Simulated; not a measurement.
# Run report: WNH8O, geometry relaxation (part 1 of 2)

The run: geometry relaxation of WNH8O, multiplicity 2. Method and program: UKS B3LYP-D4/def2-SVP.

The input holds or restrains some coordinates. It belongs to a series of runs on one base structure; here: pulled along the bonds that form and break, towards end B.

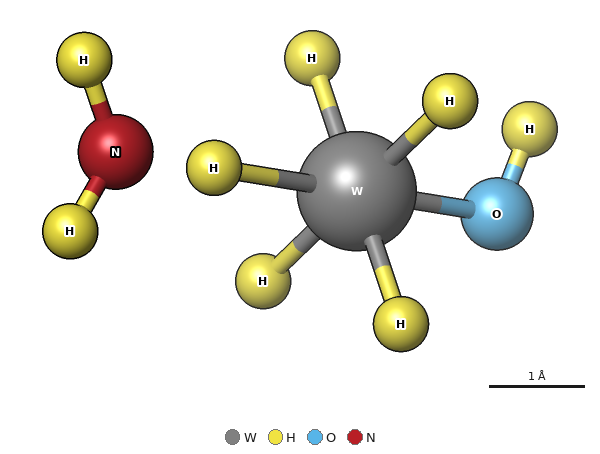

*The starting structure (ball-and-stick view, seen at a tilt). Sticks mark near contacts.*

Bond lengths as drawn: H–N 1.06 Å, H–O 1.01 Å, H–W 1.72 to 1.97 Å and O–W 1.94 Å.

**Results in brief**

```tsv
quantity	value
outcome	converged under the restraints of the input
total energy	−5491.1466 eV
mean-field energy	−5490.8206 eV
⟨S²⟩	0.754
largest force (length of the vector) at the end, held atoms and coordinates included	0.718 eV/Å
hardware	4 threads of Intel Xeon (Sapphire Rapids), 16 GiB of memory available, shared host
wall time	49 s (CPU time 2.9 min)
peak memory	0.35 GiB
```

**Input file**
```yaml
crystal:
  periodic: [false, false, false]
  atoms:
    - { symbol: W, position_ang: [0.0, 0.0, 0.0] }
    - { symbol: H, position_ang: [0.0, 0.0, 1.97] }
    - { symbol: H, position_ang: [1.72, 0.0, 0.0] }
    - { symbol: H, position_ang: [0.0, 1.72, 0.0] }
    - { symbol: H, position_ang: [-1.72, 0.0, 0.0] }
    - { symbol: H, position_ang: [0.0, -1.72, 0.0] }
    - { symbol: O, position_ang: [0.0, 0.0, -1.94] }
    - { symbol: H, position_ang: [0.5278, 0.7924, -2.2771] }
    - { symbol: "N", position_ang: [0.0, 0.0, 3.33] }
    - { symbol: H, position_ang: [-0.496, -0.7725, 3.86] }
    - { symbol: H, position_ang: [0.496, 0.7725, 3.86] }
magnetization:
  spin_polarized: true
  initial_magnetization: 1
basis:
  gaussian: { orbitals: def2-SVP }
hamiltonian:
  xc: b3lyp
  dispersion: d4
relax:
  f_tol: 0.15
  max_steps: 25
  restrain:
    - { distance: [1, 8], at: 1.06, k: 30.0 }
    - { distance: [0, 1], at: 2.92, k: 30.0 }
```

Run as:
```bash
dft run input.yaml --threads 4 --pin off --max-ram 5120MiB --backend cpu --events-out ev --progress --plain --runs-dir out
```

**What the program printed**
```
The last accepted step is kept in [file] (removed where the run ends without a failure and the disk answers)
Engine: dft, x86_64-unknown-linux-gnu
Functional definition: B3LYP
  parameter a0 = 0.2
  parameter ax = 0.72
  parameter ac = 0.81
  exchange = (1 - a0 - ax)*slater_x + ax*b88_x + a0*exact_x
  correlation = (1 - ac)*vwn_rpa_c + ac*lyp_c
1101 factors; integrals over basis functions are off by at most 4.5e-4 eV
mean field evaluation 1: about -5472.5808 eV, gradient 4.9e1 eV
mean field evaluation 2: about -5292.5352 eV, gradient 1.8e2 eV
mean field evaluation 4: about -5481.8767 eV, gradient 1.5e1 eV
mean field evaluation 8: about -5483.0670 eV, gradient 6.5e-1 eV
mean field evaluation 16: about -5483.1854 eV, gradient 1.2e-1 eV
mean field evaluation 32: about -5483.0036 eV, gradient 3.6e0 eV
mean field evaluation 64: about -5482.8682 eV, gradient 3.8e0 eV
mean field -5483.18564407 eV, -201.5033557827 hartree, gradient 7.0e-7 eV, S^2 1.211740; 9 other end points of the search recorded, 0 dependent functions left out
the calculation of the forces begins
reference -5483.18596274 eV, -201.5033674939 hartree; 19, 18 occupied and 81, 82 virtual orbitals, 1101 factors
relax step   1: F+E_penalty+E_count = -5483.46756115 eV  Δ(F+E_penalty+E_count) = +0.000e0 eV  max|allowed force component| = 1.119e1 eV/Å  E_restraint = 14.88750000 eV  max|allowed force component, restraints' pulls added| = 4.469e1 eV/Å  Δτ_max = 0.0000 Å  (311 SCF iters, accepted)
  distance H 1 - N 8 = 1.3600 Å
  distance W 0 - H 1 = 1.9700 Å
these checks for a lower state are left out or cut short: starts, cluster_reference, orbital_swaps, neighbouring_geometries, increment
1101 factors; integrals over basis functions are off by at most 9.0e-4 eV
mean field -5486.37723210 eV, -201.6206444797 hartree, gradient 3.9e-5 eV, S^2 0.774894; 0 other end points of the search recorded, 0 dependent functions left out
[... from here on the field's lines of each further geometry are left out, up to the last ...]
relax step   2: F+E_penalty+E_count = -5486.65382822 eV  Δ(F+E_penalty+E_count) = -3.186e0 eV  max|allowed force component| = 4.922e0 eV/Å  E_restraint = 4.87822106 eV  max|allowed force component, restraints' pulls added| = 2.449e1 eV/Å  Δτ_max = 0.1946 Å  (50 SCF iters, accepted)
relax step   3: F+E_penalty+E_count = -5487.93289085 eV  Δ(F+E_penalty+E_count) = -1.279e0 eV  max|allowed force component| = 7.057e0 eV/Å  E_restraint = 0.63910271 eV  max|allowed force component, restraints' pulls added| = 7.057e0 eV/Å  Δτ_max = 0.1945 Å  (41 SCF iters, accepted)
relax step   4: F+E_penalty+E_count = -5488.89920598 eV  Δ(F+E_penalty+E_count) = -9.663e-1 eV  max|allowed force component| = 2.865e0 eV/Å  E_restraint = 0.06883637 eV  max|allowed force component, restraints' pulls added| = 2.865e0 eV/Å  Δτ_max = 0.1913 Å  (40 SCF iters, accepted)
relax step   5: F+E_penalty+E_count = -5489.44846717 eV  Δ(F+E_penalty+E_count) = -5.493e-1 eV  max|allowed force component| = 1.901e0 eV/Å  E_restraint = 0.02230085 eV  max|allowed force component, restraints' pulls added| = 2.268e0 eV/Å  Δτ_max = 0.1986 Å  (39 SCF iters, accepted)
relax step   6: F+E_penalty+E_count = -5489.57392809 eV  Δ(F+E_penalty+E_count) = -1.255e-1 eV  max|allowed force component| = 1.230e0 eV/Å  E_restraint = 0.01284523 eV  max|allowed force component, restraints' pulls added| = 8.079e-1 eV/Å  Δτ_max = 0.1918 Å  (40 SCF iters, accepted)
relax step   7: F+E_penalty+E_count = -5489.71456015 eV  Δ(F+E_penalty+E_count) = -1.406e-1 eV  max|allowed force component| = 2.056e0 eV/Å  E_restraint = 0.00280724 eV  max|allowed force component, restraints' pulls added| = 2.343e0 eV/Å  Δτ_max = 0.1978 Å  (38 SCF iters, accepted)
relax step   8: F+E_penalty+E_count = -5489.90795848 eV  Δ(F+E_penalty+E_count) = -1.934e-1 eV  max|allowed force component| = 1.175e0 eV/Å  E_restraint = 0.00212258 eV  max|allowed force component, restraints' pulls added| = 7.120e-1 eV/Å  Δτ_max = 0.1999 Å  (39 SCF iters, accepted)
relax step   9: F+E_penalty+E_count = -5489.98028934 eV  Δ(F+E_penalty+E_count) = -7.233e-2 eV  max|allowed force component| = 1.231e0 eV/Å  E_restraint = 0.00549568 eV  max|allowed force component, restraints' pulls added| = 9.232e-1 eV/Å  Δτ_max = 0.1950 Å  (34 SCF iters, accepted)
relax step  10: F+E_penalty+E_count = -5490.05836123 eV  Δ(F+E_penalty+E_count) = -7.807e-2 eV  max|allowed force component| = 1.088e0 eV/Å  E_restraint = 0.00603554 eV  max|allowed force component, restraints' pulls added| = 8.031e-1 eV/Å  Δτ_max = 0.1954 Å  (35 SCF iters, accepted)
relax step  11: F+E_penalty+E_count = -5490.17163795 eV  Δ(F+E_penalty+E_count) = -1.133e-1 eV  max|allowed force component| = 8.398e-1 eV/Å  E_restraint = 0.00155581 eV  max|allowed force component, restraints' pulls added| = 7.165e-1 eV/Å  Δτ_max = 0.1948 Å  (34 SCF iters, accepted)
relax step  12: F+E_penalty+E_count = -5490.31415433 eV  Δ(F+E_penalty+E_count) = -1.425e-1 eV  max|allowed force component| = 6.369e-1 eV/Å  E_restraint = 0.00634053 eV  max|allowed force component, restraints' pulls added| = 4.202e-1 eV/Å  Δτ_max = 0.1657 Å  (37 SCF iters, accepted)
relax step  13: F+E_penalty+E_count = -5490.52357188 eV  Δ(F+E_penalty+E_count) = -2.094e-1 eV  max|allowed force component| = 9.882e-1 eV/Å  E_restraint = 0.00170984 eV  max|allowed force component, restraints' pulls added| = 8.785e-1 eV/Å  Δτ_max = 0.1978 Å  (36 SCF iters, accepted)
relax step  14: F+E_penalty+E_count = -5490.78980057 eV  Δ(F+E_penalty+E_count) = -2.662e-1 eV  max|allowed force component| = 9.972e-1 eV/Å  E_restraint = 0.00159152 eV  max|allowed force component, restraints' pulls added| = 7.405e-1 eV/Å  Δτ_max = 0.1973 Å  (39 SCF iters, accepted)
relax step  15: F+E_penalty+E_count = -5491.00861121 eV  Δ(F+E_penalty+E_count) = -2.188e-1 eV  max|allowed force component| = 8.119e-1 eV/Å  E_restraint = 0.00504261 eV  max|allowed force component, restraints' pulls added| = 3.688e-1 eV/Å  Δτ_max = 0.1956 Å  (39 SCF iters, accepted)
relax step  16: F+E_penalty+E_count = -5491.01290390 eV  Δ(F+E_penalty+E_count) = -4.293e-3 eV  max|allowed force component| = 1.037e0 eV/Å  E_restraint = 0.00006466 eV  max|allowed force component, restraints' pulls added| = 9.986e-1 eV/Å  Δτ_max = 0.1953 Å  (39 SCF iters, accepted)
relax step  17: F+E_penalty+E_count = -5491.11878501 eV  Δ(F+E_penalty+E_count) = -1.059e-1 eV  max|allowed force component| = 7.983e-1 eV/Å  E_restraint = 0.00899616 eV  max|allowed force component, restraints' pulls added| = 7.983e-1 eV/Å  Δτ_max = 0.1999 Å  (36 SCF iters, accepted)
relax step  18: F+E_penalty+E_count = -5491.13808642 eV  Δ(F+E_penalty+E_count) = -1.930e-2 eV  max|allowed force component| = 5.279e-1 eV/Å  E_restraint = 0.00818826 eV  max|allowed force component, restraints' pulls added| = 3.452e-1 eV/Å  Δτ_max = 0.1772 Å  (36 SCF iters, accepted)
relax step  19: F+E_penalty+E_count = -5491.14435415 eV  Δ(F+E_penalty+E_count) = -6.268e-3 eV  max|allowed force component| = 5.521e-1 eV/Å  E_restraint = 0.00798328 eV  max|allowed force component, restraints' pulls added| = 2.842e-1 eV/Å  Δτ_max = 0.1126 Å  (34 SCF iters, accepted)
relax step  20: F+E_penalty+E_count = -5491.14334781 eV  Δ(F+E_penalty+E_count) = +1.006e-3 eV  max|allowed force component| = 6.777e-1 eV/Å  E_restraint = 0.00598143 eV  max|allowed force component, restraints' pulls added| = 2.036e-1 eV/Å  Δτ_max = 0.0488 Å  (36 SCF iters, accepted)
the calculation of the forces begins
reference -5490.82064944 eV, -201.7839370548 hartree; 19, 18 occupied and 81, 82 virtual orbitals, 1101 factors
relax step  21: F+E_penalty+E_count = -5491.14626710 eV  Δ(F+E_penalty+E_count) = -2.919e-3 eV  max|allowed force component| = 5.846e-1 eV/Å  E_restraint = 0.00762583 eV  max|allowed force component, restraints' pulls added| = 7.379e-2 eV/Å  Δτ_max = 0.0099 Å  (37 SCF iters, accepted)
  distance H 1 - N 8 = 1.0375 Å
  distance W 0 - H 1 = 2.9197 Å
```

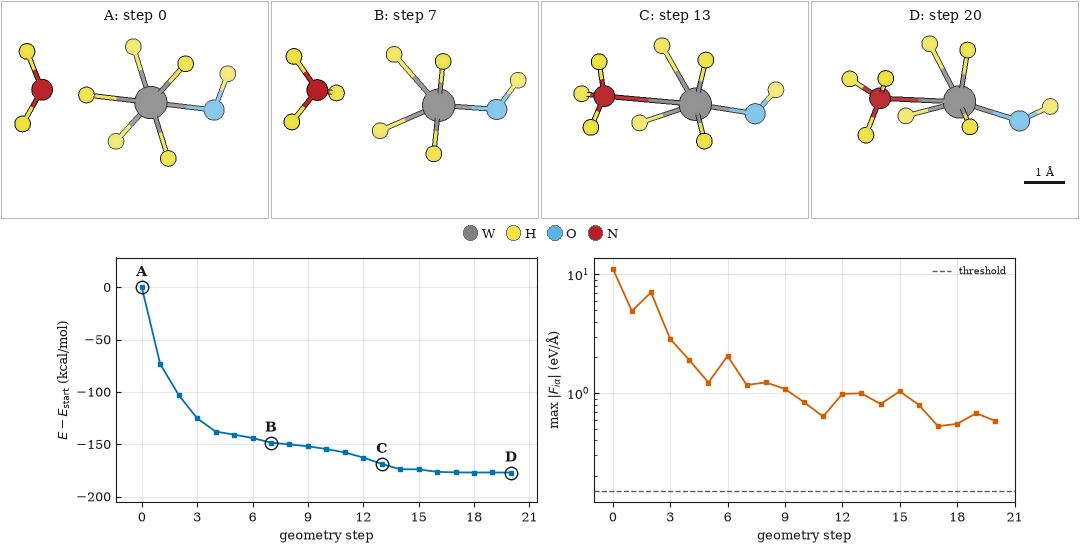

*Frames of the restrained relaxation (ball-and-stick view, seen at a tilt) above the curves, on which the letters mark them (the first geometry is step 0 here and step 1 in the log).*

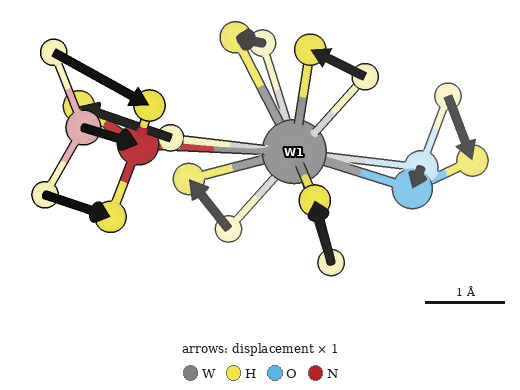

*Start (faint) and end (solid) with the displacements as black arrows, at true length (ball-and-stick view, seen at a tilt). The two geometries are laid on each other by the best rigid fit.*

The energy falls by 177.1 kcal/mol in 20 geometry steps. Largest force component: 11 eV/Å at the start, 0.58 eV/Å at the end. H11 moves most after the best rigid fit: 1.41 Å. Largest moves by element: H 1.41 Å, N 0.93 Å, O 0.32 Å, W 0.05 Å. Among the contacts that change: W1–N9 3.330 → 2.369 Å, W1–H2 1.970 → 2.920 Å, H2–N9 1.360 → 1.037 Å, W1–O7 1.940 → 1.873 Å. New bonds form: H2–N9 (1.36 → 1.04 Å), W1–N9 (3.33 → 2.37 Å). Bonds break: W1–H2 (1.97 → 2.92 Å). Among the angles that change: H3–W1–H5 180.0° → 128.4°, H5–W1–H6 90.0° → 125.9°, W1–O7–H8 109.5° → 143.2°. (Atoms are counted from 1 in the order of the input.)

```
1101 factors; integrals over basis functions are off by at most 5.4e-4 eV
mean field -5490.82034688 eV, -201.7839259362 hartree, gradient 2.3e-5 eV, S^2 0.753899; 1 other end points of the search recorded, 0 dependent functions left out
the calculation of the forces begins
reference -5490.82064944 eV, -201.7839370548 hartree; 19, 18 occupied and 81, 82 virtual orbitals, 1101 factors
Total energy: -5491.14656966 eV, -201.7959144020 hartree
Atom 0 at     0.032732     0.027608     0.048529 Å, force     0.007570    -0.003664     0.038572 eV/Å
Atom 1 at    -0.609879     0.720533     2.811037 Å, force     0.316779    -0.584579    -0.272002 eV/Å
Atom 2 at     1.560444     0.471100     0.654917 Å, force    -0.004838     0.006211     0.001373 eV/Å
Atom 3 at     0.189113     1.622003     0.623325 Å, force     0.000174    -0.002328     0.001296 eV/Å
Atom 4 at    -1.520936     0.590259     0.543603 Å, force     0.004894    -0.004872     0.006343 eV/Å
Atom 5 at     0.824834    -1.391087     0.626606 Å, force     0.000530     0.002331    -0.004705 eV/Å
Atom 6 at    -0.072233    -0.170244    -1.811132 Å, force     0.013988     0.019498    -0.066165 eV/Å
Atom 7 at     0.247894     0.192010    -2.645749 Å, force    -0.016292    -0.021602     0.030701 eV/Å
Atom 8 at    -0.161329    -0.122254     2.405050 Å, force    -0.279635     0.523105     0.305448 eV/Å
Atom 9 at    -0.719124    -0.926599     2.702255 Å, force     0.030620     0.059945    -0.013993 eV/Å
Atom 10 at     0.756284    -0.220929     2.844459 Å, force    -0.073790     0.005954    -0.026869 eV/Å
Dipole moment:    -0.087474    -0.088218     0.389563 e Å
```

**Trajectory as extended XYZ (Å, eV, eV/Å), 20 of the 21 frames kept, from step=1 to step=21**
```
11
Properties=species:S:1:pos:R:3:forces:R:3 step=1 energy=-5483.46756
W     0.0000    0.0000    0.0000   -0.1419  -0.3185 -11.1884
H     0.0000    0.0000    1.9700    0.0251   0.0244   7.1918
H     1.7200    0.0000    0.0000    1.5166  -0.1241   1.6237
H     0.0000    1.7200    0.0000   -0.1625   1.5439   1.6116
H    -1.7200    0.0000    0.0000   -1.4352   0.0731   1.7255
H     0.0000   -1.7200    0.0000    0.0417  -1.4297   1.7607
O     0.0000    0.0000   -1.9400    0.8345   1.2611   3.2124
H     0.5278    0.7924   -2.2771   -0.6740  -1.0269   0.2348
N     0.0000    0.0000    3.3300   -0.0001  -0.0016  -2.8616
H    -0.4960   -0.7725    3.8600    0.7244   1.1350  -1.6543
H     0.4960    0.7725    3.8600   -0.7288  -1.1366  -1.6562
11
Properties=species:S:1:pos:R:3:forces:R:3 step=2 energy=-5486.65383
W    -0.0010   -0.0023   -0.1921   -0.3496  -0.5771  -4.6523
H     0.0002    0.0002    2.1646    0.0045   0.0059   4.9220
H     1.7324   -0.0011    0.0126    0.4513  -0.0049   1.5110
H    -0.0014    1.7325    0.0125   -0.0303   0.4663   1.5505
H    -1.7319    0.0006    0.0135   -0.3465   0.0520   1.5952
H     0.0004   -1.7319    0.0138    0.0292  -0.3206   1.6926
O     0.0036    0.0055   -1.9506    0.5089   0.7854  -1.6613
H     0.5256    0.7889   -2.2776   -0.2697  -0.4101  -0.2840
N     0.0000    0.0000    3.3136    0.0041   0.0063  -2.0996
H    -0.4912   -0.7649    3.8462    0.8030   1.2521  -1.2893
H     0.4911    0.7649    3.8462   -0.8049  -1.2552  -1.2848
11
Properties=species:S:1:pos:R:3:forces:R:3 step=3 energy=-5487.93289
W    -0.0141   -0.0225   -0.3851   -0.2184  -0.3826   4.7472
H     0.0003    0.0008    2.3436    0.0065   0.0107  -0.9798
H     1.7182    0.0014    0.0525   -0.5802  -0.0137   0.7095
H     0.0008    1.7172    0.0548   -0.0313  -0.6621   0.7145
H    -1.7197    0.0013    0.0558    0.4254   0.0590   0.7913
H     0.0007   -1.7199    0.0605    0.0449   0.4198   0.8647
O     0.0080    0.0130   -2.0618    0.1228   0.2353  -7.0569
H     0.5334    0.8008   -2.3138    0.2330   0.3390  -0.8334
N     0.0001    0.0002    3.3258   -0.0071  -0.0124   1.8074
H    -0.4766   -0.7423    3.8351    0.2827   0.4412  -0.3851
H     0.4766    0.7422    3.8355   -0.2782  -0.4342  -0.3793
```
